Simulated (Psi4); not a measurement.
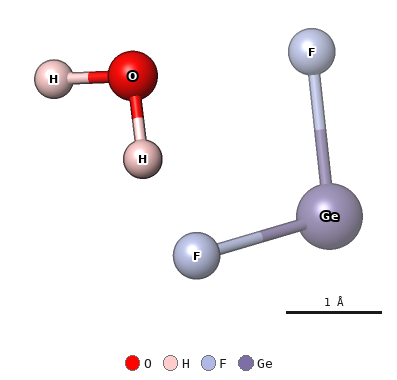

**Figure 1.** The input geometry (ball-and-stick view, seen at a tilt). Sticks mark near contacts.

**Interaction calculation, with input and output: GeH$_{2}$OF$_{2}$**

GeH$_{2}$OF$_{2}$, SMILES O.[F][Ge][F], set up with SAPT0/def2-TZVP, RHF (Psi4 1.11).

The input (calc.dat)
```
memory 100 mb

molecule {
  0 1
  O     -0.302700     0.200200    -0.140600
  H      0.466500     0.548400     0.315300
  H     -0.163800    -0.748600    -0.174700
  --
  0 1
  F      1.947710     0.194670    -1.608670
  Ge     1.767300     0.974860    -3.158840
  F      0.061270     0.670040    -3.361340
  symmetry c1
  no_reorient
  no_com
}

set basis def2-TZVP
set reference rhf
set scf_type df
set freeze_core true

energy('sapt0')
```

Hardware: 1 thread of Intel Xeon @ 2.60GHz (Ice Lake), 24 GiB of memory available, shared host.

Launch command:
```bash
psi4 -n 1 calc.dat calc.out
```

Output
```
Psi4 1.11 release
```

What the run reported

- outcome: refused by the program

Diagnosis

Some settings of this run were drawn to be unusual or wrong (memory_mb set to 100). The program refused the input: “psi4.driver.p4util.exceptions.ValidationError: set_memory(): Requested 95.4 MiB (1e+02 MB); minimum 250 MiB (263 MB). Please, sir, I want some more.”

The Psi4 run behind this (6 atoms in its input) lasted 1.1 s of wall time on one thread of Intel Xeon at 2.6 GHz (Ice Lake). The machine was shared with other jobs.
